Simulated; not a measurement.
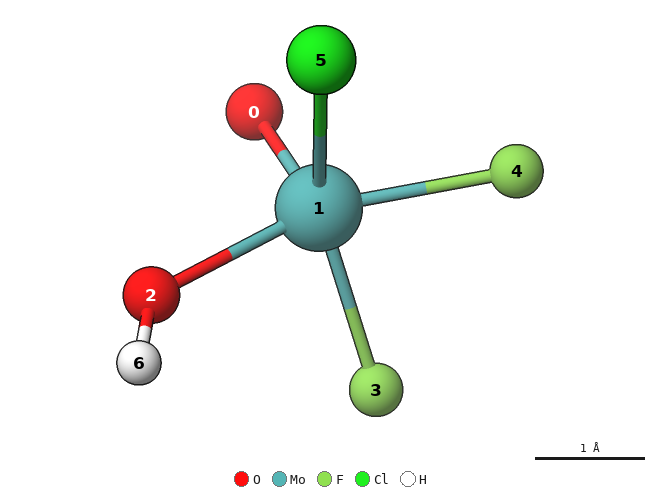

The structure as it stands in the input. Atoms are numbered from 0, in the order of the input.

The calculation was set up as follows.

```yaml
crystal:
  periodic: [false, false, false]
  atoms:
    - {symbol: O, position_ang: [-1.677729, -0.665263, 0.594498]}
    - {symbol: Mo, position_ang: [-0.366896, 0.032482, -0.106869]}
    - {symbol: O, position_ang: [1.015779, -0.881571, 0.710891]}
    - {symbol: F, position_ang: [0.065688, -0.868298, -1.666079]}
    - {symbol: F, position_ang: [-1.107618, 1.243276, -1.286688]}
    - {symbol: Cl, position_ang: [0.165976, 1.878615, 1.127344]}
    - {symbol: H, position_ang: [1.966002, -0.807241, 0.581204]}
basis:
  gaussian: {orbitals: def2-SVP}
hamiltonian: {xc: {name: revPBE}, dispersion: d3bj}
md: {timestep: 0.5 fs, n_steps: 20, ensemble: nve, temperature: 700, initial_velocities: maxwell_boltzmann, seed: 206}
```

It was started with:

```sh
dft run in.yaml --threads 4 --pin off --events-out ev --progress --plain --max-ram 10444MiB
```

What the program printed (its end):

```
mean field -23913.33105044 eV, -878.7987070657 hartree, gradient 1.5e-5 eV, S^2 0.000000; 1 other end points of the search recorded, 0 dependent functions left out
the calculation of the forces begins
reference -23913.33114062 eV, -878.7987103798 hartree; 33, 33 occupied and 77, 77 virtual orbitals, 1138 factors
md step    20: t =    10.00 fs  T =   669.1 K  F+E_penalty+E_count = -23913.77228622 eV  E_kin = 0.432441 eV  conserved = -23913.33984491 eV  (37 SCF iters, 9 dispersion substeps)
Total energy: -23913.77237640 eV, -878.8149254955 hartree
Atom 0 at    -1.697070    -0.622287     0.658087 Å, force     0.273213    -0.043881    -0.274179 eV/Å
Atom 1 at    -0.355483     0.038212    -0.102765 Å, force    -1.086745    -0.530041    -0.130710 eV/Å
Atom 2 at     0.991017    -1.002700     0.713758 Å, force    -0.204943     0.221619     0.285810 eV/Å
Atom 3 at     0.165650    -0.844354    -1.670109 Å, force    -0.122550     0.036740    -0.393687 eV/Å
Atom 4 at    -1.181469     1.277324    -1.264840 Å, force     0.128393    -0.398316    -0.209703 eV/Å
Atom 5 at     0.142711     1.871088     1.081960 Å, force     0.557161     0.819131     0.784856 eV/Å
Atom 6 at     1.905631    -0.940551     0.396010 Å, force     0.455471    -0.105252    -0.062388 eV/Å
Dipole moment:     0.564397    -0.078485     0.106410 e Å
```

Self-consistency was reached.

Cost: the run behind this (7 atoms in its input) needed 25 s on 4 threads of Arm Neoverse V2. The host was shared with other jobs. The program was a development build.
